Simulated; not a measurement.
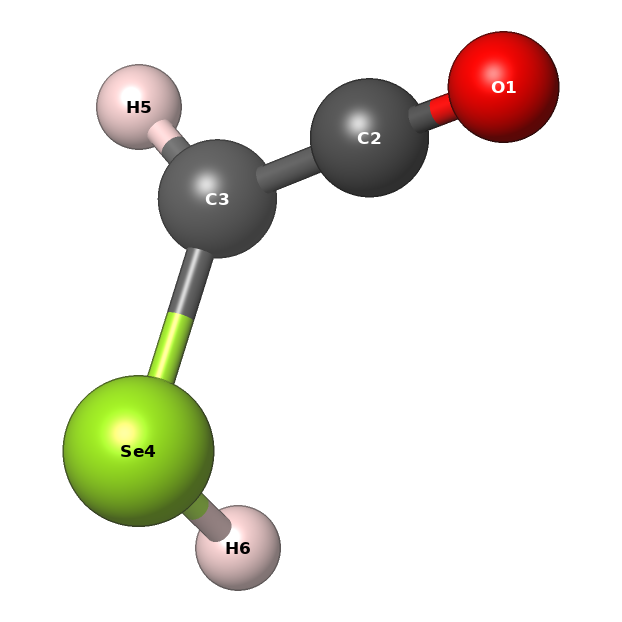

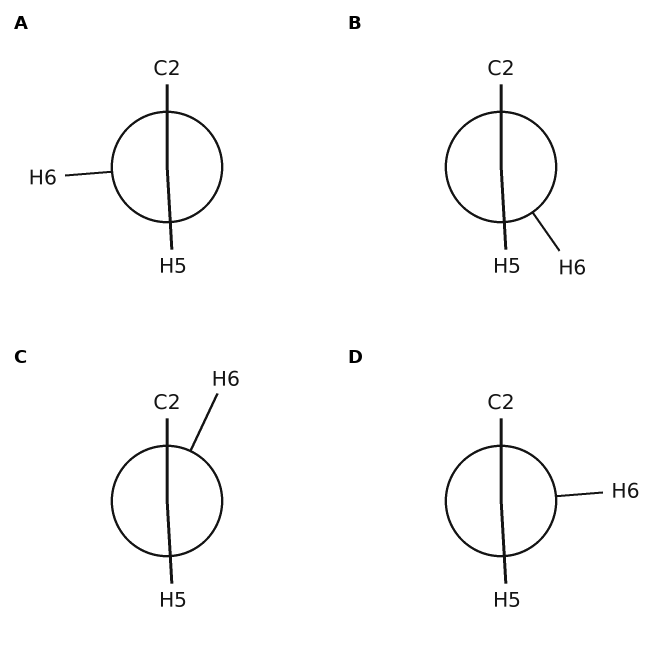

Depth is shown by fading: the farther an atom, the more it takes the colour of the background. Bonds that would overlap in a projection are set slightly apart. The computed structure is the end point of a PBE0-D4/def2-TZVP optimisation. No frequency run is at hand to confirm it as a minimum.

Question: Which Newman projection shows the view along C3–Se4, with C3 in front?

Answer: A. The torsion angle C2–C3–Se4–H6 is −95°, about perpendicular.

Time and hardware: the PBE0-D4/def2-TZVP run behind this (6 atoms in its input) took 10 s of wall time on 2 threads of AMD EPYC 9R45. The host was shared with other jobs. The program was a development build.
